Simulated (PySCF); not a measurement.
## Core-level calculation, with input and output: CH₇O₂PSi₂

The run: core-level calculation of CH₇O₂PSi₂, SMILES O=C(O)[SiH2][SiH2]P. Method and program: delta-SCF UKS PBE0, pcX-2 on the ionised atom, pcseg-1 elsewhere, spin-free X2C (PySCF 2.14.0).

Figures and captions count atoms from 1; the log counts them from 0 in places.

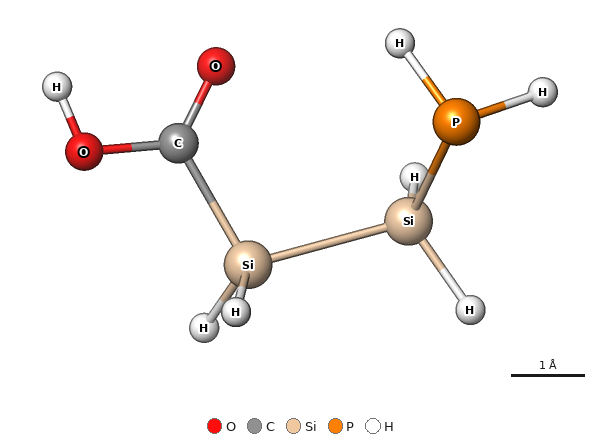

**Figure 1.** The input geometry (ball-and-stick view, seen at a tilt).

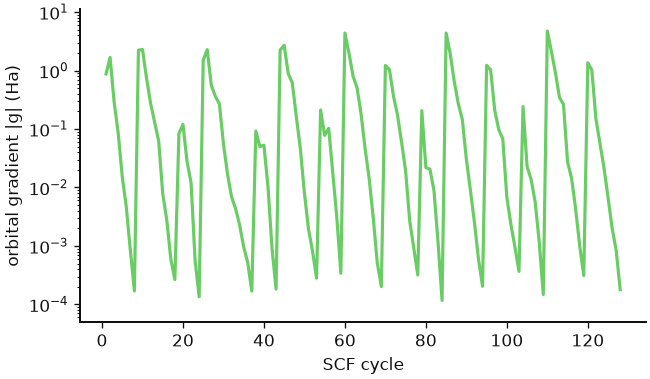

**Figure 2.** Convergence of the self-consistent field: orbital gradient |g| against the SCF cycle. All cycles printed in the log are drawn one after another.

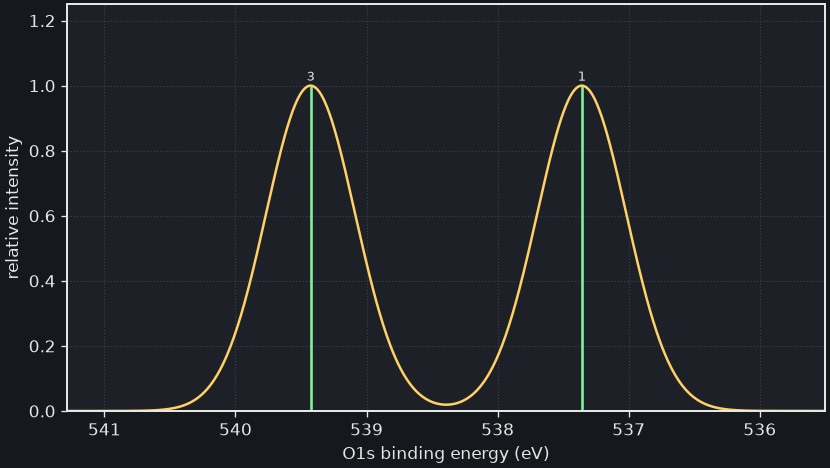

**Figure 3.** O1s binding energies by ΔSCF of the atoms computed, labelled by atom number, with a Gaussian envelope of 0.8 eV full width. They run from 537.36 eV (atom 1) to 539.43 eV (atom 3).

The input that produced these results follows, with the program's output.

### The input
```
{"job": {"kind": "xps", "xc": "PBE0"}, "charge": 0, "multiplicity": 1}
O      1.133058     0.952589     1.286869
C      1.685015     0.265345     0.463397
O      3.008706     0.297252     0.271315
Si     0.743205    -0.973359    -0.688389
Si    -1.513204    -0.691179    -0.134727
P     -2.035826     1.473548    -0.554393
H      3.370160     0.948433     0.899082
H      1.261217    -2.348819    -0.418154
H      1.038610    -0.613767    -2.107994
H     -2.349172    -1.558742    -1.022254
H     -1.730410    -1.112018     1.283727
H     -1.315585     1.934983     0.588243
H     -3.290854     1.410134     0.126812
```

The first line tells a small driver script what to run in PySCF; the rest is the geometry in Å.

Command:
```bash
OMP_NUM_THREADS=1 python <driver script> task.json out
```

### Output
```
ground state, core basis on atom 0 (O), 162 functions
  cycle   1  E = -1114.31640401  |g| = 8.75e-01
  cycle   2  E = -1113.92533076  |g| = 1.68e+00
  cycle   3  E = -1114.44396456  |g| = 2.89e-01
  cycle   4  E = -1114.45890996  |g| = 8.56e-02
  cycle   5  E = -1114.46018651  |g| = 1.54e-02
  cycle   6  E = -1114.46024316  |g| = 4.65e-03
  cycle   7  E = -1114.46024924  |g| = 8.49e-04
  cycle   8  E = -1114.46024706  |g| = 1.70e-04
  E(ground) = -1114.46071135 Eh
hole in O 1s of atom 0
  cycle   1  E = -1093.87995263  |g| = 2.23e+00
  cycle   2  E = -1092.46576559  |g| = 2.29e+00
[... 108 cycles left out ...]
  cycle  10  E = -1035.61643745  |g| = 3.11e-04
  E(ion) = -1035.61685750 Eh   <S^2> = 0.7519   hole on atom = 1.000   binding energy = 2147.281 eV
hole in P 2p of atom 5
  cycle   1  E = -1109.14216183  |g| = 1.36e+00
  cycle   2  E = -1109.17513614  |g| = 1.02e+00
  cycle   3  E = -1109.51281651  |g| = 1.50e-01
  cycle   4  E = -1109.52676198  |g| = 5.74e-02
  cycle   5  E = -1109.52857541  |g| = 2.16e-02
  cycle   6  E = -1109.52874199  |g| = 6.76e-03
  cycle   7  E = -1109.52876146  |g| = 2.02e-03
  cycle   8  E = -1109.52876222  |g| = 8.49e-04
  cycle   9  E = -1109.52876272  |g| = 1.79e-04
  E(ion) = -1109.52920542 Eh   <S^2> = 0.7528   hole on atom = 1.002   binding energy = 136.024 eV
  2p3/2 = 135.787 eV   2p1/2 = 136.669 eV
```

### Results in brief

- outcome: converged
- hardware: 1 CPU thread, shared host
- wall time: 82 s
- peak memory: 0.86 GiB

Hardware used: one thread of Arm Neoverse V1. The machine was shared with other jobs.
